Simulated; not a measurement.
# Relaxation around Se on the As site in BAs

Se on the As site in BAs, a crystal with space group F4̄3m: neutral, in a supercell of 54 atoms whose total spin moment was set to 1 μB. The atoms were relaxed with r²SCAN.

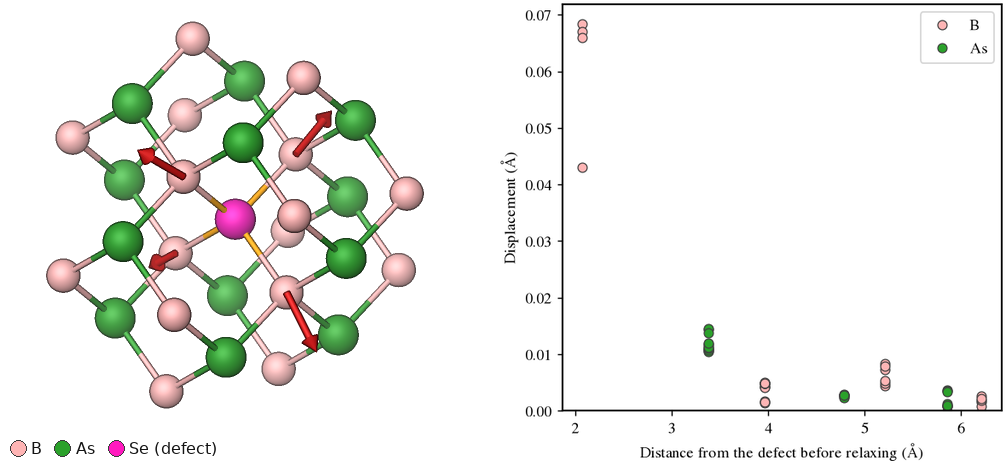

Left: the surroundings of the defect before relaxing, with arrows 22 times as long as the displacements. Right: how far each other atom moves.

The nearest neighbours of the Se atom are four B. Their distance from it grows from 2.07 to 2.13 Å on average. The largest displacement of another atom is 0.07 Å; beyond 5.1 Å, half the shortest distance between a defect and its periodic image, no atom moves by more than 0.01 Å.

Measured cost: 14 min on 4 threads of Arm Neoverse V2, shared host (relaxation of atoms, r2SCAN, spin-polarised, B27As26Se, 54 atoms, k-mesh 2×2×2, cutoff 500 eV).
